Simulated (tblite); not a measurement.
Run report: C5H12BFSi, frequency calculation

System: C5H12BFSi.
Method: GFN2-xTB harmonic vibrations, gas phase (tblite 0.8.0).

It belongs to a series of runs on one base structure; here: H on C replaced by F.

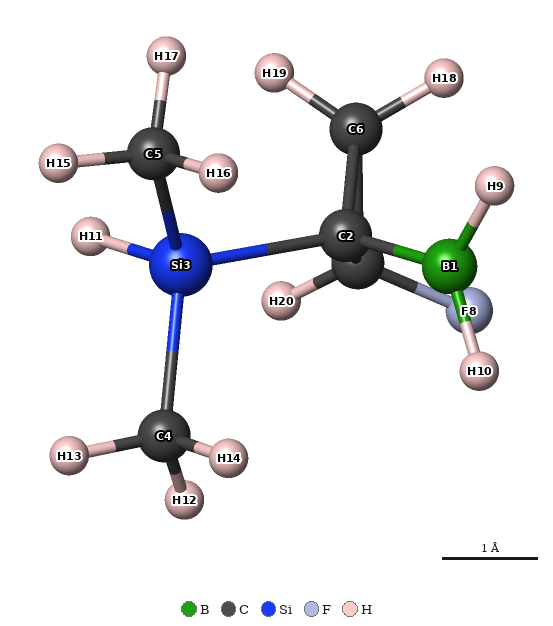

**Figure 1.** The input geometry (ball-and-stick view, seen at a tilt; atoms are numbered from 1 in the order of the input). Bond lengths as drawn: B–C 1.54 Å, B–H 1.17 Å, C–C 1.49 to 1.51 Å, C–F 1.37 Å, C–H 1.08 to 1.09 Å, C–Si 1.90 to 1.91 Å and H–Si 1.48 Å.

## Input
```
{"job": {"kind": "ir", "xc": "GFN2-xTB", "basis": "xTB"}, "charge": 0, "multiplicity": 1}
B     -1.335865     1.156500    -0.806516
C     -0.945393    -0.026337     0.107509
Si     0.947725    -0.294653     0.150641
C      1.602067    -0.630804    -1.600611
C      1.770848     1.239743     0.912605
C     -1.684845    -0.362447     1.381172
C     -1.746504    -1.282430     0.208312
F     -2.926593    -1.365436    -0.481986
H     -1.537358     2.213599    -0.345289
H     -1.369520     1.011389    -1.966819
H      1.189323    -1.470694     1.013645
H      1.098178    -1.475934    -2.059756
H      2.665378    -0.849249    -1.585157
H      1.451009     0.229466    -2.246408
H      2.842189     1.098465     1.014734
H      1.611219     2.118225     0.293722
H      1.372847     1.459276     1.898695
H     -2.577107     0.202621     1.608125
H     -1.141037    -0.694720     2.254275
H     -1.291708    -2.265901     0.246071
```

The first line tells a small driver script what to run in tblite; the rest is the geometry in Å.

Run on 1 CPU thread, shared host.

Run as:
```bash
OMP_NUM_THREADS=1 python <driver script> task.json out
```

## Log
```
mode    cm-1     km/mol
  1      25.2      0.31
  2      92.9      1.37
  3     112.6      0.33
  4     118.5      0.45
  5     129.4      2.29
  6     155.3      0.75
  7     159.0      3.94
  8     175.9      0.40
  9     216.9      1.91
 10     248.7      3.26
 11     282.1      3.06
 12     402.2     10.48
 13     431.8      8.48
 14     607.0     18.09
 15     616.3     80.74
 16     651.3     84.13
 17     706.7     22.75
 18     758.8      7.32
 19     796.9      0.13
 20     805.4     17.98
 21     821.3     15.69
 22     829.2    203.78
 23     833.4    117.77
 24     844.0     86.81
 25     855.0    266.10
 26     894.3     81.57
 27     936.5      5.85
 28    1034.6     10.25
 29    1036.1     64.48
 30    1068.0     41.50
 31    1099.1      3.06
 32    1139.6     55.66
 33    1197.7    117.27
 34    1279.3     41.59
 35    1368.2     24.28
 36    1371.2      7.33
 37    1386.0     64.75
 38    1461.1     28.94
 39    1475.6      0.34
 40    1477.8      0.16
 41    1480.0      0.69
 42    1482.7      1.32
 43    2137.2    335.08
 44    2626.6    114.13
 45    2659.7    127.56
 46    3019.2     33.83
 47    3035.8      7.39
 48    3040.0     33.43
 49    3042.4     17.96
 50    3044.9     10.20
 51    3046.7      8.64
 52    3050.0     45.02
 53    3064.8     35.43
 54    3089.3     21.95
```

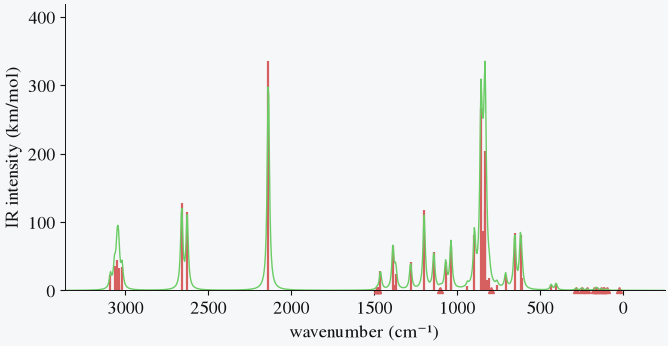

**Figure 2.** Harmonic infrared spectrum, unscaled: sticks (degenerate modes added up, dark ones marked on the axis) with a Lorentzian envelope of 16 cm⁻¹ full width, scaled to the tallest stick. 54 modes from 25 to 3089 cm⁻¹, none imaginary. The strongest line is at 2137 cm⁻¹ (335 km/mol).

## Key numbers

```csv
quantity,value
outcome,converged
total energy,−665.8983 eV
zero-point energy,96.8110 kcal/mol
wall time,1.4 s
peak memory,0.18 GiB
```

Hardware: one thread of Arm Neoverse N1. The machine was shared with other jobs.
